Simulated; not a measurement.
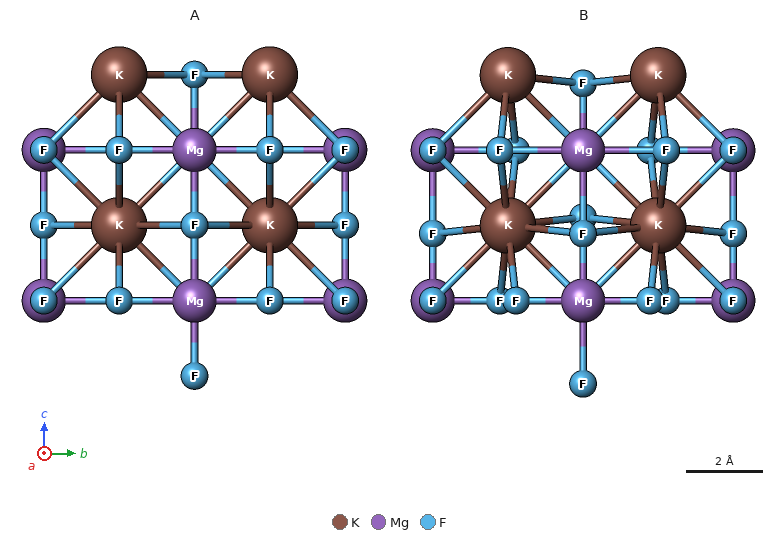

Two geometries of solid KMgF₃ (built on the CsInF3-225 type type), drawn at one scale. One is the start of a relaxation, the other its converged end. Style: ball-and-stick. Shown: the atoms within 5.0 Å of the atom that moves most (axes of the conventional cell (4 times the calculation's cell)), along the a axis. Lengths and directions refer to the drawn axes.

These are results of DFT, PBEsol, plane waves, PAW, not measurements. Set-up: plane-wave cutoff 420 eV; k-point mesh 4 × 4 × 4; occupations fermi dirac; smearing width 0.03 eV; no spin polarisation; cell and atoms relaxed; force threshold 0.01 eV/Å; at most 120 steps.

**Which geometry has the lower energy?**

Structure A is the relaxed one. Over 5 accepted moves (6 points after the start) the energy falls by 2.651 eV per cell of the calculation. Largest force component: 4.4 eV/Å at the start, 0.00024 eV/Å at the end. Pressure: 8.43 GPa at the start and 0.05 GPa at the end. The SCF was repeated once at an unchanged geometry on a basis and grid sized afresh for the cell, which shifted the energy by 4.2 meV per cell of the calculation at most. The largest moves relative to the cell, 0.22 Å, are those of F atoms. K and Mg stay in place. The volume changes by +0.9 %, with a = b = c 7.957 → 7.981 Å (+0.3 %). Some distances before and after: F–Mg 1.774 → 1.995 Å, F–Mg 2.204 → 1.995 Å. Bond angles that change, for instance: K–F–K 171.3° → 180.0°, K–F–Mg 85.6° → 90.0°, K–F–Mg 94.4° → 90.0°. The space group (tolerance 0.01 Å) goes from Fm-3m (No. 225) to Pm-3m (No. 221).

Run time: the PBEsol relaxation behind this (10 atoms in its input) took 6.1 s (wall time) on 4 threads of Arm Neoverse V1, with a peak memory of 0.45 GiB. Command: `dft run input.yaml --threads 4 --pin off --max-ram 4608MiB --backend cpu --events-out ev --progress --plain --runs-dir out`. The host was shared with other jobs. The program was a development build.
